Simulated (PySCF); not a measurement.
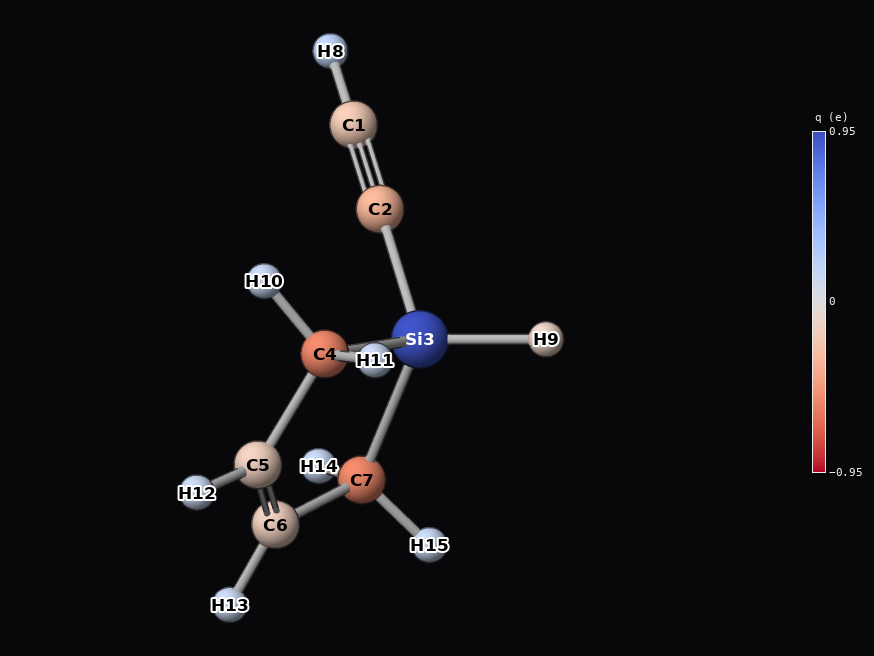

Atoms are coloured by their IAO charges. Computed geometry: GFN2-xTB optimisation. No frequency run is at hand to confirm it as a minimum. Level of theory: PBE0/pcSseg-1, gas phase (PySCF 2.14.0).

Q: Which atom carries the highest charge (most positive or least negative)?

A: Si3 (0.91 e).

Q: And the lowest?

A: C4, C7 (−0.55 e).

List the IAO charges.

```json
{"atom": "C1", "value (e)": "−0.19"}
{"atom": "C2", "value (e)": "−0.32"}
{"atom": "Si3", "value (e)": "0.91"}
{"atom": "C4", "value (e)": "−0.55"}
{"atom": "C5", "value (e)": "−0.15"}
{"atom": "C6", "value (e)": "−0.15"}
{"atom": "C7", "value (e)": "−0.55"}
{"atom": "H8", "value (e)": "0.20"}
{"atom": "H9", "value (e)": "−0.12"}
{"atom": "H10", "value (e)": "0.16"}
{"atom": "H11", "value (e)": "0.15"}
{"atom": "H12", "value (e)": "0.15"}
{"atom": "H13", "value (e)": "0.15"}
{"atom": "H14", "value (e)": "0.16"}
{"atom": "H15", "value (e)": "0.15"}
```

The geometry is semi-empirical. Around Si such bond lengths and angles can be off by a tenth of an ångström or more and by several degrees, and values that hang on the shape move with them.

The PBE0/pcSseg-1 NMR shielding run behind this (15 atoms in its input) needed 34 s of wall time on one thread of Arm Neoverse N1, with a peak memory of 0.75 GiB. The host was shared with other jobs, which can slow a run.
